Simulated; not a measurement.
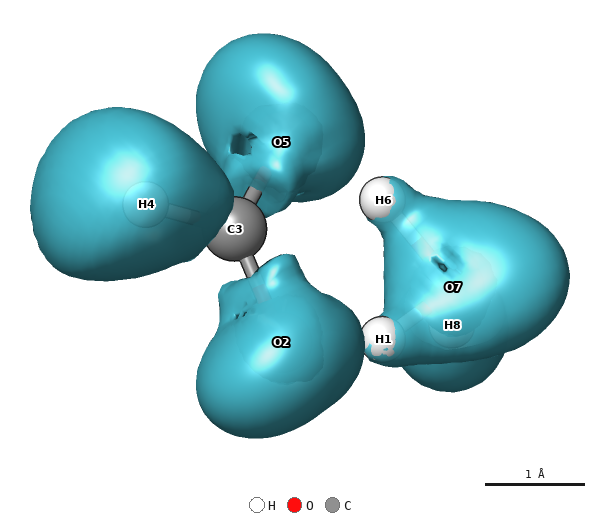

The picture shows: H₃O···CHO₂. Isosurface of the electron localisation function at 0.75 (cyan), seen at an oblique angle. Only the valence region is drawn (cores and ρ < 0.01 e/Å³ removed).

A transition-state structure; geometry: PBE0-D4/def2-TZVP.

Level of theory: RKS PBE0-D4/def2-TZVPP.

The calculation's input:

```
crystal:
  periodic: [false, false, false]
  atoms:
    - {symbol: H, position_ang: [-0.866233, 0.134720, 0.481026]}
    - {symbol: O, position_ang: [-0.662319, -1.085093, 0.121654]}
    - {symbol: C, position_ang: [0.396478, -0.993934, -0.553121]}
    - {symbol: H, position_ang: [0.801856, -1.914499, -0.992324]}
    - {symbol: O, position_ang: [1.023991, 0.077726, -0.759161]}
    - {symbol: H, position_ang: [0.305855, 0.942951, -0.131195]}
    - {symbol: O, position_ang: [-0.620196, 1.261861, 0.478491]}
    - {symbol: H, position_ang: [-0.379432, 1.576368, 1.354630]}
basis:
  gaussian: {orbitals: def2-TZVPP}
hamiltonian: {xc: pbe0, dispersion: d4}
output: {orbitals: {seedname: orbitals}}
```

Command:

```sh
dft run in.yaml --threads 2 --pin off --events-out ev --progress --plain --max-ram 4352MiB
```

> Describe the localisation domains.

The surface consists of one region around a hydrogen nucleus, two regions on O in which the atom's valence shell and bonds are merged and one joined region spread over several atoms (H, O), in which their bonds and any lone pairs are merged. Profiles from the grid: O5···H6 (1.29 Å): the ELF peaks at about 0.90 between the atoms. C–O (1.26 Å): the ELF peaks at about 0.85 between the atoms: a short, strongly polar bond.

Time and hardware: the PBE0-D4/def2-TZVPP run behind this (8 atoms in its input) needed 1.4 s (wall time) on 2 threads (processor not recorded). The program was a development build.
